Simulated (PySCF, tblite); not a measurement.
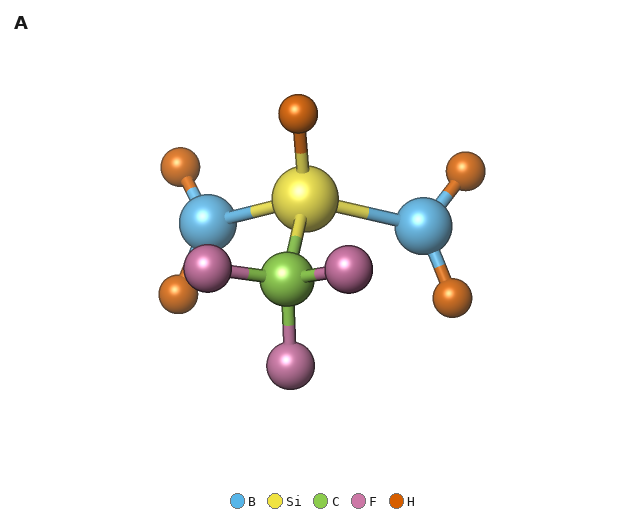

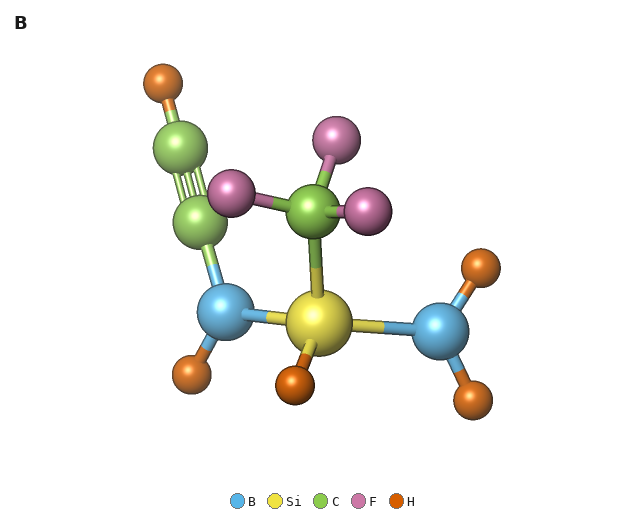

Two related species, optimised with GFN2-xTB; properties computed with PySCF 2.14.0. Both: charge 0, singlet.

What are A and B?

A is CH5B2F3Si (B[SiH](B)C(F)(F)F), B is C3H5B2F3Si (B[Si@H](BC#C)C(F)(F)F).

Compare them. With PBE0/pcSseg-1: dipole moment (D), HOMO–LUMO gap (eV), HOMO energy (Kohn–Sham orbital) (eV), shielding of Si (ppm), Hirshfeld charge of Si (e), IAO charge of Si (e). With B3LYP/def2-SVPD: lowest vertical singlet excitation (eV), mean static polarisability (bohr³). With GFN2-xTB: mean Si–B length (Å), mean Si–C length (Å), mean Si–H length (Å).

```json
{"quantity": "dipole moment (D)", "A": "3.01", "B": "2.56"}
{"quantity": "HOMO–LUMO gap (eV)", "A": "5.44", "B": "4.61"}
{"quantity": "HOMO energy (Kohn–Sham orbital) (eV)", "A": "−8.89", "B": "−8.03"}
{"quantity": "shielding of Si (ppm)", "A": "389.8", "B": "391.0"}
{"quantity": "Hirshfeld charge of Si (e)", "A": "0.21", "B": "0.21"}
{"quantity": "IAO charge of Si (e)", "A": "0.55", "B": "0.57"}
{"quantity": "lowest vertical singlet excitation (eV)", "A": "3.99", "B": "3.10"}
{"quantity": "mean static polarisability (bohr³)", "A": "72.9", "B": "96.1"}
{"quantity": "mean Si–B length (Å)", "A": "1.961", "B": "1.966"}
{"quantity": "mean Si–C length (Å)", "A": "1.977", "B": "1.976"}
{"quantity": "mean Si–H length (Å)", "A": "1.482", "B": "1.483"}
```

Each is one conformer, and GFN2-xTB frequency runs at these geometries show minima.

The geometry is semi-empirical. Around B, Si such bond lengths and angles can be off by a tenth of an ångström or more and by several degrees, and values that hang on the shape move with them.

Wall times with 12 to 14 atoms in the input: PBE0/pcSseg-1 NMR shielding in PySCF (2 runs), 30 to 69 s each; TDDFT B3LYP/def2-SVPD in PySCF (2 runs), 46 to 94 s each. They ran on one thread of Arm Neoverse N1. The hosts were shared with other jobs, which can slow a run.
